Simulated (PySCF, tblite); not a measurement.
# C₂H₂F₃NO: tautomers, NMR shifts, part 2 of 4

tblite 0.8.0 and PySCF 2.14.0. Atoms count from 0. Earlier steps stand in the parts before.

## 11. Infrared spectrum with GFN2-xTB

Job settings and geometry (Å):

```
{"job": {"kind": "ir", "xc": "GFN2-xTB", "basis": "xTB"}, "charge": 0, "multiplicity": 1}
N      0.992021     1.182578    -0.365232
C      0.523957     0.072861    -0.028913
O      1.284625    -0.962251     0.287506
C     -0.971958    -0.292957     0.083125
F     -1.296400    -1.332669    -0.690081
F     -1.318382    -0.598334     1.337714
F     -1.737374     0.740355    -0.298099
H      0.330943     1.915810    -0.589797
H      2.219690    -0.713406     0.213418
```

Output:

```text
mode    cm-1     km/mol
  1      35.4      0.00
  2     197.8      1.18
  3     205.9      0.79
  4     359.7     13.44
  5     388.5      8.25
  6     444.5      5.41
  7     531.6      7.38
  8     574.6     62.88
  9     601.0    149.60
 10     681.5     63.96
 11     733.7      9.69
 12     840.5     87.11
 13    1074.9     22.41
 14    1083.3    320.98
 15    1091.8    369.26
 16    1134.3    258.45
 17    1160.0    129.22
 18    1324.2     72.86
 19    1776.5    359.27
 20    3420.9      7.26
 21    3440.9     58.59
ZPE 126.214  H(298)-E 146.311  G(298)-E 45.189 kJ/mol  S 339.16 J/(mol K)
```

Which atoms move in the most intense modes:

```
cm⁻¹  km/mol                      atoms
 601   149.6                    H8 75 %
 840    87.1                    H7 88 %
1083   321.0  C3 69 %, F4 12 %, F5 12 %
1092   369.3  C3 55 %, F6 14 %, H7 14 %
1134   258.4           C3 60 %, H7 14 %
1160   129.2  H8 56 %, O2 26 %, N0 12 %
1324    72.9  C1 54 %, H7 12 %, O2 11 %
1776   359.3           C1 63 %, N0 33 %
```

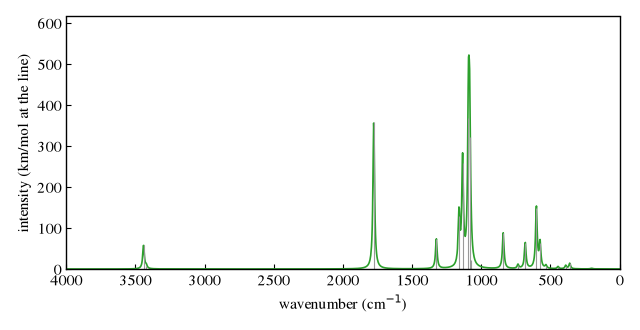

The infrared spectrum from these modes, unscaled. Lines are broadened to a width of 14 cm⁻¹ (Lorentzian).

## 12. Optimising the geometry at PBE0-D3(BJ)/def2-SVP

This step treats C2H2F3NO, `N=C(O)C(F)(F)F`.

The job, as its differences from that of step 11:

```diff
@@ -1,2 +1,2 @@
-{"job": {"kind": "ir", "xc": "GFN2-xTB", "basis": "xTB"}, "charge": 0, "multiplicity": 1}
+{"job": {"xc": "PBE0", "basis": "def2-SVP", "d3": "d3bj", "grid": 1, "kind": "geom"}, "charge": 0, "multiplicity": 1}
 N      0.992021     1.182578    -0.365232
```

Output:

```text
step   0  E = -506.03178849  max force = 0.012936
step   1  E = -506.03130930  max force = 0.014876
step   2  E = -506.03309226  max force = 0.006388
step   3  E = -506.03337331  max force = 0.006524
step   4  E = -506.03346280  max force = 0.005599
step   5  E = -506.03362659  max force = 0.000999
step   6  E = -506.03363479  max force = 0.000535
step   7  E = -506.03363838  max force = 0.000242
optimisation converged
```

Wall time 33 s (1 thread of Arm Neoverse V1, shared host); peak memory 0.45 GiB.

Step by step: (the energy doesn't fall at every step)

```csv
step,energy from step 0 (eV),largest force component (eV/Å)
0,0.0000,0.6652
1,0.0130,0.7650
2,-0.0355,0.3285
3,-0.0431,0.3355
4,-0.0456,0.2879
5,-0.0500,0.0514
6,-0.0502,0.0275
7,-0.0503,0.0124
```

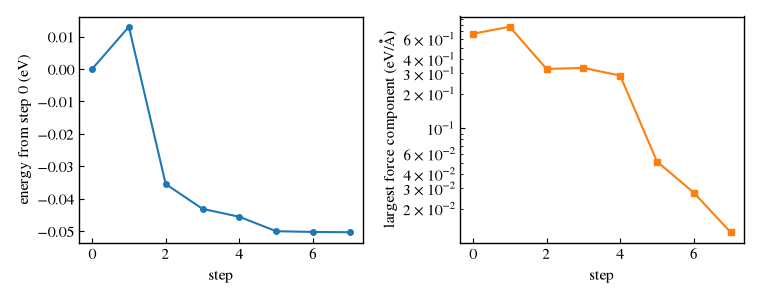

Energy and force, step by step.

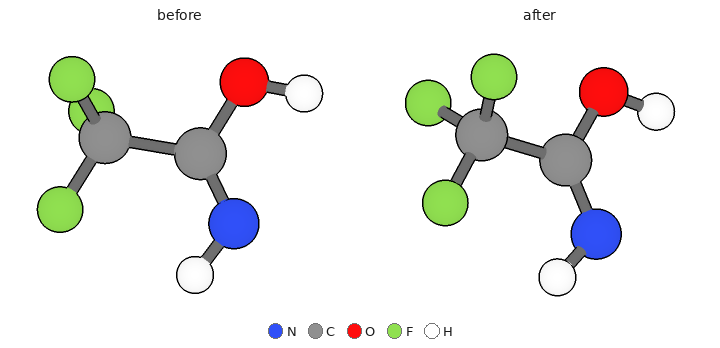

Before and after, at one scale.

Close pairs (by a distance rule), those that changed most:

| bond | before (Å) | after (Å) | change (Å) |
| --- | --- | --- | --- |
| C1–C3 | 1.544 | 1.525 | -0.019 |
| C3–F5 | 1.337 | 1.329 | -0.008 |
| N0–C1 | 1.250 | 1.259 | +0.008 |
| C3–F6 | 1.341 | 1.333 | -0.008 |
| N0–H7 | 1.012 | 1.020 | +0.008 |
| C3–F4 | 1.336 | 1.328 | -0.008 |
| C1–O2 | 1.323 | 1.330 | +0.007 |
| O2–H8 | 0.970 | 0.969 | -0.001 |

The next job starts from the end point, and lists it.

```csv
at the end point,value
"rotational constants (GHz, main isotopes)","3.827, 2.525, 2.072"
dipole moment (D),0.97
```

## 13. Harmonic vibrations (C₂H₂F₃NO, N=C(O)C(F)(F)F): PBE0-D3(BJ)/def2-SVP

Job settings and geometry (Å):

```
{"job": {"xc": "PBE0", "basis": "def2-SVP", "d3": "d3bj", "grid": 2, "kind": "hessian"}, "charge": 0, "multiplicity": 1}
N      0.785360     1.354947     0.269649
C      0.417397     0.151357     0.274107
O      1.024113    -0.798248     0.979798
C     -0.762722    -0.432808    -0.495306
F     -0.369099    -1.410940    -1.303003
F     -1.673874    -0.918831     0.340629
F     -1.339492     0.514029    -1.235976
H      0.191039     1.923193    -0.333903
H      1.755086    -0.371078     1.451860
```

Output:

```text
coarse grid: 8824 points
cycle   1  E = -505.7550791533  dE =  1.309e+00  |g| = 1.078e+00  |ddm| = 3.299e+00
cycle   2  E = -505.4791077446  dE =  2.760e-01  |g| = 1.667e+00  |ddm| = 1.896e+00
cycle   3  E = -505.9609784034  dE = -4.819e-01  |g| = 1.432e-01  |ddm| = 1.225e+00
cycle   4  E = -505.9633999793  dE = -2.422e-03  |g| = 1.001e-01  |ddm| = 1.942e-01
cycle   5  E = -505.9654864684  dE = -2.086e-03  |g| = 1.423e-02  |ddm| = 8.406e-02
cycle   6  E = -505.9655300930  dE = -4.362e-05  |g| = 3.502e-03  |ddm| = 1.515e-02
cycle   7  E = -505.9655326997  dE = -2.607e-06  |g| = 6.333e-04  |ddm| = 3.445e-03
final grid: 90176 points
cycle   8  E = -506.0336377719  dE = -2.456e-05  |g| = 7.807e-03  |ddm| = 1.888e-02
cycle   9  E = -506.0336193917  dE =  1.838e-05  |g| = 1.251e-02  |ddm| = 1.418e-02
cycle  10  E = -506.0336488398  dE = -2.945e-05  |g| = 1.445e-03  |ddm| = 9.435e-03
cycle  11  E = -506.0336492883  dE = -4.485e-07  |g| = 2.484e-04  |ddm| = 1.326e-03
cycle  12  E = -506.0336492986  dE = -1.033e-08  |g| = 7.859e-05  |ddm| = 2.137e-04
cycle  13  E = -506.0336492998  dE = -1.242e-09  |g| = 2.081e-05  |ddm| = 7.708e-05
cycle  14  E = -506.0336492999  dE = -8.060e-11  |g| = 6.611e-06  |ddm| = 1.990e-05
converged SCF energy = -506.0336492999

mode    cm-1
  1      52.4
  2     241.6
  3     250.8
  4     404.2
  5     436.8
  6     508.1
  7     585.5
  8     606.1
  9     654.5
 10     764.6
 11     823.0
 12     880.7
 13    1108.5
 14    1233.4
 15    1266.8
 16    1269.1
 17    1284.2
 18    1518.5
 19    1838.9
 20    3583.9
 21    3812.0
ZPE 138.310  H(298)-E 157.075  G(298)-E 58.674 kJ/mol  S 330.04 J/(mol K)
```

It took 2.4 min on 1 thread of Arm Neoverse V1, shared host; peak memory 1.6 GiB.

Zero-point energy 138.31 kJ/mol (xTB gave 126.21).

## 14. Single point (C2H2F3NO, N=C(O)C(F)(F)F): wB97X-D3(BJ)/def2-TZVP

Geometry: PBE0-D3(BJ)/def2-SVP.

The job, as its differences from that of step 13:

```diff
@@ -1,2 +1,2 @@
-{"job": {"xc": "PBE0", "basis": "def2-SVP", "d3": "d3bj", "grid": 2, "kind": "hessian"}, "charge": 0, "multiplicity": 1}
+{"job": {"kind": "sp", "xc": "wB97X", "basis": "def2-TZVP", "d3": "d3bj", "grid": 2}, "charge": 0, "multiplicity": 1}
 N      0.785360     1.354947     0.269649
```

Output:

```text
coarse grid: 8824 points
cycle   1  E = -506.9561670039  dE =  1.501e+00  |g| = 1.186e+00  |ddm| = 2.485e+00
cycle   2  E = -506.9167210497  dE =  3.945e-02  |g| = 1.392e+00  |ddm| = 1.193e+00
cycle   3  E = -507.2095171514  dE = -2.928e-01  |g| = 7.075e-02  |ddm| = 5.747e-01
cycle   4  E = -507.2102553671  dE = -7.382e-04  |g| = 4.786e-02  |ddm| = 7.519e-02
cycle   5  E = -507.2106548359  dE = -3.995e-04  |g| = 1.381e-02  |ddm| = 3.195e-02
cycle   6  E = -507.2106988644  dE = -4.403e-05  |g| = 3.717e-03  |ddm| = 1.346e-02
cycle   7  E = -507.2107030204  dE = -4.156e-06  |g| = 1.050e-03  |ddm| = 4.819e-03
final grid: 90176 points
cycle   8  E = -507.2142935356  dE = -7.967e-05  |g| = 7.062e-03  |ddm| = 2.946e-02
cycle   9  E = -507.2142936276  dE = -9.201e-08  |g| = 6.728e-03  |ddm| = 5.515e-03
cycle  10  E = -507.2142995080  dE = -5.880e-06  |g| = 7.100e-04  |ddm| = 2.779e-03
cycle  11  E = -507.2142995856  dE = -7.756e-08  |g| = 3.228e-04  |ddm| = 5.730e-04
cycle  12  E = -507.2142996049  dE = -1.939e-08  |g| = 7.703e-05  |ddm| = 2.068e-04
cycle  13  E = -507.2142996062  dE = -1.295e-09  |g| = 1.569e-05  |ddm| = 6.012e-05
converged SCF energy = -507.2142996062
```

It took 13 s on 1 thread of Arm Neoverse V1, shared host; peak memory 0.76 GiB.

## 15. Single point (C2H2F3NO, N=C(O)C(F)(F)F): wB97X-D3(BJ)/def2-TZVP in diethylether

Geometry: PBE0-D3(BJ)/def2-SVP.

The job, as its differences from that of step 14:

```diff
@@ -1,2 +1,2 @@
-{"job": {"kind": "sp", "xc": "wB97X", "basis": "def2-TZVP", "d3": "d3bj", "grid": 2}, "charge": 0, "multiplicity": 1}
+{"job": {"kind": "sp", "xc": "wB97X", "basis": "def2-TZVP", "d3": "d3bj", "grid": 2, "solvent": "diethylether"}, "charge": 0, "multiplicity": 1}
 N      0.785360     1.354947     0.269649
```

Output:

```text
final grid: 90176 points
cycle   1  E = -507.2208796973  dE = -3.269e-04  |g| = 1.133e-02  |ddm| = 9.151e-02
cycle   2  E = -507.2209013708  dE = -2.167e-05  |g| = 9.444e-03  |ddm| = 2.206e-02
cycle   3  E = -507.2209170426  dE = -1.567e-05  |g| = 2.048e-03  |ddm| = 5.853e-03
cycle   4  E = -507.2209184506  dE = -1.408e-06  |g| = 6.357e-04  |ddm| = 4.475e-03
cycle   5  E = -507.2209185959  dE = -1.454e-07  |g| = 3.616e-04  |ddm| = 1.597e-03
cycle   6  E = -507.2209186217  dE = -2.575e-08  |g| = 5.643e-05  |ddm| = 4.111e-04
cycle   7  E = -507.2209186238  dE = -2.150e-09  |g| = 3.268e-05  |ddm| = 2.147e-04
converged SCF energy = -507.2209186238
```

Run time: 11 s. Hardware: 1 thread of Arm Neoverse V1, shared host; peak memory 0.8 GiB.

## 16. Single point (C2H2F3NO, N=C(O)C(F)(F)F): wB97X-D3(BJ)/def2-TZVP in N,N-dimethylformamide

Geometry: PBE0-D3(BJ)/def2-SVP.

The job, as its differences from that of step 15:

```diff
@@ -1,2 +1,2 @@
-{"job": {"kind": "sp", "xc": "wB97X", "basis": "def2-TZVP", "d3": "d3bj", "grid": 2, "solvent": "diethylether"}, "charge": 0, "multiplicity": 1}
+{"job": {"kind": "sp", "xc": "wB97X", "basis": "def2-TZVP", "d3": "d3bj", "grid": 2, "solvent": "N,N-dimethylformamide"}, "charge": 0, "multiplicity": 1}
 N      0.785360     1.354947     0.269649
```

Output:

```text
final grid: 90176 points
cycle   1  E = -507.2237475774  dE = -6.616e-04  |g| = 1.599e-02  |ddm| = 1.300e-01
cycle   2  E = -507.2237957888  dE = -4.821e-05  |g| = 1.314e-02  |ddm| = 3.420e-02
cycle   3  E = -507.2238263310  dE = -3.054e-05  |g| = 2.954e-03  |ddm| = 8.486e-03
cycle   4  E = -507.2238295202  dE = -3.189e-06  |g| = 8.691e-04  |ddm| = 7.423e-03
cycle   5  E = -507.2238298039  dE = -2.837e-07  |g| = 4.861e-04  |ddm| = 2.378e-03
cycle   6  E = -507.2238298506  dE = -4.667e-08  |g| = 8.048e-05  |ddm| = 5.634e-04
cycle   7  E = -507.2238298554  dE = -4.821e-09  |g| = 4.640e-05  |ddm| = 3.316e-04
converged SCF energy = -507.2238298554
```

Wall time 11 s (1 thread of Arm Neoverse V1, shared host); peak memory 0.81 GiB.

## 17. Single point (C2H2F3NO, N=C(O)C(F)(F)F): wB97X-D3(BJ)/def2-TZVP in tetrahydrofuran

Geometry: PBE0-D3(BJ)/def2-SVP.

The job, as its differences from that of step 16:

```diff
@@ -1,2 +1,2 @@
-{"job": {"kind": "sp", "xc": "wB97X", "basis": "def2-TZVP", "d3": "d3bj", "grid": 2, "solvent": "N,N-dimethylformamide"}, "charge": 0, "multiplicity": 1}
+{"job": {"kind": "sp", "xc": "wB97X", "basis": "def2-TZVP", "d3": "d3bj", "grid": 2, "solvent": "tetrahydrofuran"}, "charge": 0, "multiplicity": 1}
 N      0.785360     1.354947     0.269649
```

Output:

```text
final grid: 90176 points
cycle   1  E = -507.2221797961  dE = -4.647e-04  |g| = 1.346e-02  |ddm| = 1.091e-01
cycle   2  E = -507.2222119656  dE = -3.217e-05  |g| = 1.114e-02  |ddm| = 2.732e-02
cycle   3  E = -507.2222338522  dE = -2.189e-05  |g| = 2.454e-03  |ddm| = 7.024e-03
cycle   4  E = -507.2222359562  dE = -2.104e-06  |g| = 7.441e-04  |ddm| = 5.711e-03
cycle   5  E = -507.2222361598  dE = -2.037e-07  |g| = 4.204e-04  |ddm| = 1.944e-03
cycle   6  E = -507.2222361947  dE = -3.485e-08  |g| = 6.737e-05  |ddm| = 4.814e-04
cycle   7  E = -507.2222361979  dE = -3.209e-09  |g| = 3.899e-05  |ddm| = 2.657e-04
converged SCF energy = -507.2222361979
```

It took 11 s on 1 thread of Arm Neoverse V1, shared host; peak memory 0.81 GiB.

## 18. Tautomers: wB97X-D3(BJ)/def2-TZVP

This step combines the energies above: geometries from PBE0-D3(BJ)/def2-SVP, zero-point and thermal terms from PBE0-D3(BJ)/def2-SVP.

Job settings and geometry (Å):

```
{"job": {"kind": "ta", "tautomers": ["N=C(O)C(F)(F)F"], "geom": {"xc": "PBE0", "basis": "def2-SVP", "d3": "d3bj", "grid": 1}, "hess": 1, "level": {"xc": "wB97X", "basis": "def2-TZVP", "d3": "d3bj", "solvents": ["diethylether", "N,N-dimethylformamide", "tetrahydrofuran"]}}, "charge": 0, "multiplicity": 1}
N      1.323243    -0.382205    -0.077412
C      0.356051     0.459442     0.337090
O      0.514404     1.466164     0.980788
C     -1.065872     0.055946    -0.110311
F     -1.088154    -1.162911    -0.675301
F     -1.520433     0.924922    -1.004573
F     -1.889465     0.042690     0.924659
H      2.280514    -0.167171     0.170341
H      1.113695    -1.224143    -0.594155
```

Output (the driver's rows laid out field by field):

```text
tautomers, wB97X-D3(BJ)/def2-TZVP // PBE0-D3(BJ)/def2-SVP

row 1
  formula                 C2H2F3NO
  charge                  0
  multiplicity            1
  smiles                  NC(=O)C(F)(F)F
  kept                    yes
  pieces                  1
  point_group             C1
  electronic              0.0
  enthalpy                0.0
  free_energy             0.0
  solution                diethylether 0.0, N,N-dimethylformamide 0.0, tetrahydrofuran 0.0
  share_gas               1.0
  share_solution          diethylether 1.0, N,N-dimethylformamide 1.0, tetrahydrofuran 1.0

row 2
  formula                 C2H2F3NO
  charge                  0
  multiplicity            1
  smiles                  N=C(O)C(F)(F)F
  kept                    yes
  pieces                  1
  point_group             C1
  electronic              56.42
  enthalpy                56.75
  free_energy             58.8
  solution                diethylether 65.93, N,N-dimethylformamide 69.24, tetrahydrofuran 67.42
  share_gas               4.997e-11
  share_solution          diethylether 2.816e-12, N,N-dimethylformamide 7.408e-13, tetrahydrofuran 1.544e-12
```

It took 8.6 min on 1 thread of Arm Neoverse V1, shared host; peak memory 0.81 GiB.

Energies above the first form (kJ/mol, gas phase, 298 K for the thermal columns):

```csv
no.,tautomer,electronic,enthalpy,free energy
form 0,NC(=O)C(F)(F)F,0.0,0.0,0.0
form 1,N=C(O)C(F)(F)F,56.4,56.8,58.8
```

Free energies in a continuum (kJ/mol, same sign): N,N-dimethylformamide: form 0 0.0, form 1 69.2; diethylether: form 0 0.0, form 1 65.9; tetrahydrofuran: form 0 0.0, form 1 67.4.

Shares at 298 K in the gas phase: 0: 100 %, 1: 0 %.

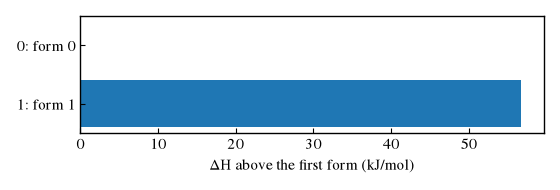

Energies above the first form, as enthalpies.

## 19. NMR shifts: GIAO PBE0/pcSseg-1

Job settings and geometry (Å):

```
{"job": {"kind": "nmr", "xc": "PBE0", "basis": "pcSseg-1", "pop": false}, "charge": 0, "multiplicity": 1}
N      1.323243    -0.382205    -0.077412
C      0.356051     0.459442     0.337090
O      0.514404     1.466164     0.980788
C     -1.065872     0.055946    -0.110311
F     -1.088154    -1.162911    -0.675301
F     -1.520433     0.924922    -1.004573
F     -1.889465     0.042690     0.924659
H      2.280514    -0.167171     0.170341
H      1.113695    -1.224143    -0.594155
```

Method: GIAO PBE0/pcSseg-1 NMR shielding, non-relativistic, gas phase.

Output:

```text
coarse grid: 8824 points
cycle   1  E = -506.0730785610  dE =  1.395e+00  |g| = 1.185e+00  |ddm| = 2.686e+00
cycle   2  E = -505.2700497345  dE =  8.030e-01  |g| = 2.404e+00  |ddm| = 2.470e+00
cycle   3  E = -506.3055344788  dE = -1.035e+00  |g| = 3.365e-01  |ddm| = 1.945e+00
cycle   4  E = -506.3234445465  dE = -1.791e-02  |g| = 1.319e-01  |ddm| = 2.852e-01
cycle   5  E = -506.3264086098  dE = -2.964e-03  |g| = 2.068e-02  |ddm| = 9.004e-02
cycle   6  E = -506.3264923863  dE = -8.378e-05  |g| = 7.485e-03  |ddm| = 1.743e-02
cycle   7  E = -506.3265034822  dE = -1.110e-05  |g| = 1.889e-03  |ddm| = 4.841e-03
cycle   8  E = -506.3265040864  dE = -6.042e-07  |g| = 5.382e-04  |ddm| = 1.658e-03
final grid: 90176 points
cycle   9  E = -506.3933616929  dE = -2.414e-05  |g| = 1.135e-02  |ddm| = 1.708e-02
cycle  10  E = -506.3932887281  dE =  7.296e-05  |g| = 2.284e-02  |ddm| = 2.070e-02
cycle  11  E = -506.3933847982  dE = -9.607e-05  |g| = 1.614e-03  |ddm| = 1.515e-02
cycle  12  E = -506.3933852493  dE = -4.511e-07  |g| = 2.191e-04  |ddm| = 1.149e-03
cycle  13  E = -506.3933852556  dE = -6.293e-09  |g| = 9.024e-05  |ddm| = 1.779e-04
cycle  14  E = -506.3933852568  dE = -1.226e-09  |g| = 1.964e-05  |ddm| = 5.836e-05
cycle  15  E = -506.3933852569  dE = -7.310e-11  |g| = 6.715e-06  |ddm| = 1.781e-05
converged SCF energy = -506.3933852569

GIAO shielding tensors (ppm)
atom      isotropic    diamagn.    paramagn.     s11        s22        s33       span
  0 N      153.277     323.991    -170.714     52.319    173.689    233.824    181.505
  1 C       24.296     246.965    -222.668    -75.817     60.171     88.536    164.353
  2 O      -72.809     398.304    -471.113   -343.605   -224.427    349.606    693.211
  3 C       64.298     241.434    -177.136     49.317     64.631     78.947     29.631
  4 F      275.322     474.657    -199.335    193.526    263.572    368.869    175.343
  5 F      261.616     470.919    -209.303    186.570    256.452    341.827    155.257
  6 F      266.700     470.185    -203.485    192.943    265.038    342.118    149.176
  7 H       26.694      29.868      -3.174     22.425     22.802     34.856     12.431
  8 H       25.525      31.894      -6.370     19.725     26.500     30.349     10.623
```

It took 9.1 s on 1 thread of Arm Neoverse V1, shared host; peak memory 0.64 GiB.

Shifts follow as δ = σ(reference) − σ, with reference shieldings (ppm) from runs at the same level and on the same kind of geometry: ¹H TMS 31.27, ¹³C TMS 184.4, ¹⁹F CFCl3 177.2, ¹⁵N NH3 265.7, ¹⁷O H2O 334.6. The references are single molecules in the gas phase, so shifts against H2O, NH3, PH3, H3PO4 or CFCl3 are not on the usual liquid scales and can be off by tens of ppm. Atoms listed in one row are averaged.

| atoms | environment | σ (ppm) | δ (ppm) | δ scaled to CDCl3 |
| --- | --- | --- | --- | --- |
| C1 | amide carbonyl carbon | 24.3 | 160.1 | 155.0 |
| C3 | CF3 carbon | 64.3 | 120.1 | 116.1 |
| H8 | hydrogen on an amide-type nitrogen | 25.52 | 5.74 | – |
| H7 | hydrogen on an amide-type nitrogen | 26.69 | 4.57 | – |
| N0 | amide-type nitrogen | 153.3 | 112.4 | – |
| O2 | amide-type carbonyl oxygen | -72.8 | 407.4 | – |
| F4, F5, F6 | fluorine of a CF3 group | 267.9 | -90.6 | – |

The scaled column applies a straight-line fit of computed shieldings to shifts measured in CDCl3, and one for carbons that bear F (root-mean-square error 0.21 ppm for H, 2.0 ppm for C).

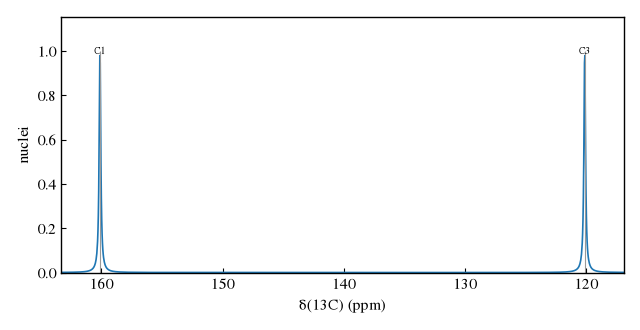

¹³C lines at the computed shifts, without couplings. Lines are broadened to a width of 0.16 ppm (Lorentzian).

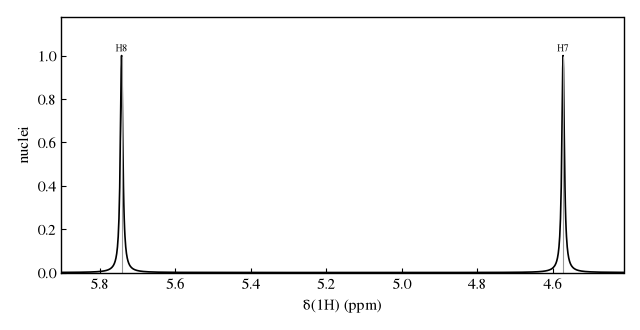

¹H lines at the computed shifts, without couplings. Lines are broadened to a width of 0.01 ppm (Lorentzian).

(Part 2 of 4 ends here.)
